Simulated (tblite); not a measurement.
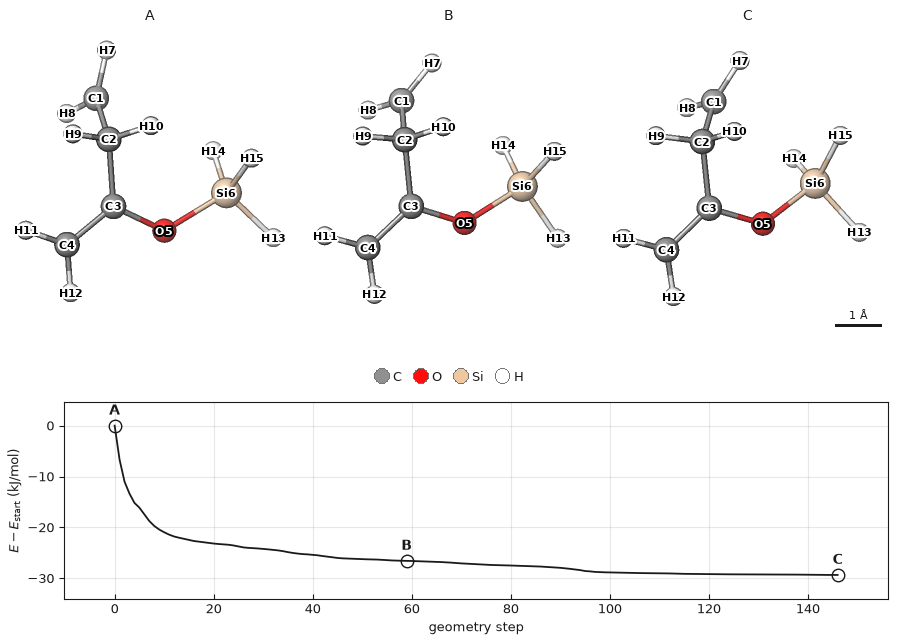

Frames of a relaxation of C$_{4}$H$_{9}$OSi (multiplicity 2), marked on the history of the run. Style: ball-and-stick. Shown at a tilt.

Level of theory: tblite, GFN2-xTB geometry optimisation, gas phase. 

Question: What happens along the run?

Answer: Over 146 geometry steps the energy falls by 29.3 kJ/mol. The largest move after the best rigid fit is that of H7, 0.81 Å. Largest moves by element: H 0.81 Å, C 0.44 Å, Si 0.31 Å, O 0.24 Å. Some distances before and after: C3–O5 1.392 → 1.345 Å, Si6–H13 1.493 → 1.459 Å, O5–Si6 1.660 → 1.627 Å, C4–H12 1.097 → 1.075 Å. Bond angles that change, for instance: O5–Si6–H13 108.8° → 97.4°, C2–C3–O5 123.0° → 115.9°, C3–O5–Si6 126.5° → 131.8°. Among other motions, groups turn about C1–C2 by about 20°, C2–C3 by about 20°. From step 0 to 59: H7 moves most (0.68 Å), energy −26.6 kJ/mol. From step 59 to 146: H15 moves most (0.52 Å), energy −2.77 kJ/mol.

```
step  E − E(0), kJ/mol
   0              0.00
   1             -6.70
   2            -11.01
   3            -13.37
   4            -15.18
   5            -16.12
   6            -17.45
   7            -18.75
   8            -19.71
   9            -20.42
  10            -20.96
  17            -22.80
  24            -23.55
  31            -24.32
  39            -25.31
  46            -26.08
  53            -26.32
  60            -26.60
  67            -26.87
  74            -27.27
  82            -27.56
  89            -27.88
  96            -28.65
 103            -28.92
 110            -29.01
 117            -29.15
 125            -29.23
 132            -29.25
 139            -29.29
 146            -29.35
```

The GFN2-xTB geometry optimisation behind this (15 atoms in its input) took 0.83 s (wall time) on one thread of Arm Neoverse V1, with a peak memory of 0.18 GiB. The host was shared with other jobs, which can slow a run.
